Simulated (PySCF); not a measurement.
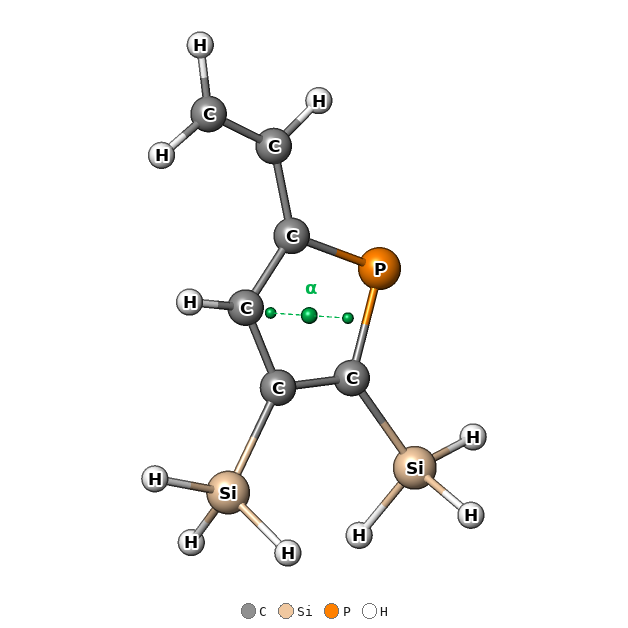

The small points mark where nucleus-independent chemical shifts (NICS) were computed: at the centre of each lettered ring and 1 Å above and below it. The species has charge −1 and is a spin singlet. Computed geometry: GFN2-xTB optimisation. No frequency run is at hand to confirm it as a minimum. Level of theory: GIAO PBE0/pcSseg-1 NMR shielding, non-relativistic, gas phase (PySCF 2.14.0).

Give NICS(0), NICS(1) and the out-of-plane component NICS(1)zz for each ring (means of the two sides).

```tsv
ring	members	NICS(0)	NICS(1)	NICS(1)zz
α	C4P	−9.3	−10.6	−26.3
```

Values in ppm.

> What do the values say about the ring currents?

Ring α: diatropic, as in an aromatic ring. NICS is one index among several.

The geometry is semi-empirical. Around P, Si such bond lengths and angles can be off by a tenth of an ångström or more and by several degrees, and values that hang on the shape move with them.

Timing: the PBE0/pcSseg-1 NMR shielding run behind this (19 atoms in its input) took 49 s of wall time on one thread of Arm Neoverse V2, with a peak memory of 1.1 GiB. The host was shared with other jobs, which can slow a run.
